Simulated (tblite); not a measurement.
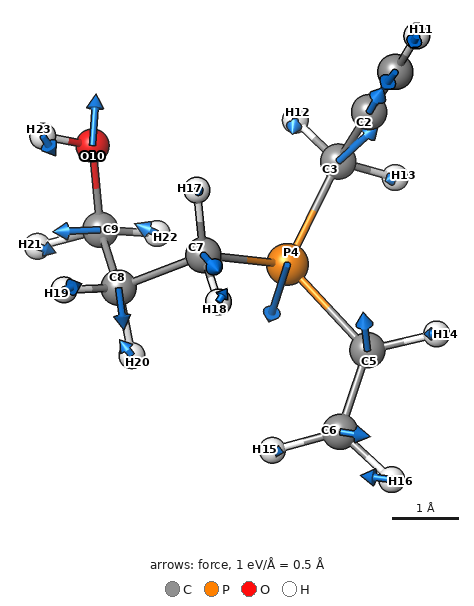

Starting geometry of C8H13OP with the computed forces as blue arrows. Style: ball-and-stick. Shown face on.

Method: tblite 0.8.0, GFN2-xTB geometry optimisation, gas phase. 

Is this structure relaxed? If not, where do the atoms go?

Answer. It isn't relaxed: the largest force vector, on the P atom, is 2.83 eV/Å. The final displacements have little in common with the starting forces (cosine between the two patterns 0.16). Over 169 geometry steps the energy falls by 129.5 kJ/mol. The largest move after the best rigid fit is that of an H atom, 1.28 Å. By element the largest moves are H 1.28 Å, C 0.92 Å, P 0.62 Å, O 0.43 Å. Some distances before and after: C–P 1.828 → 1.877 Å, C–H 1.107 → 1.078 Å, C–C 1.466 → 1.440 Å, C–H 1.116 → 1.092 Å. Among the angles between lasting bonds that change: C–P–C 115.0° → 98.7°, C–P–C 112.9° → 97.1°, C–P–C 111.6° → 99.9°. Cost: 2.8 s on 1 thread of Arm Neoverse N1, on a shared host.
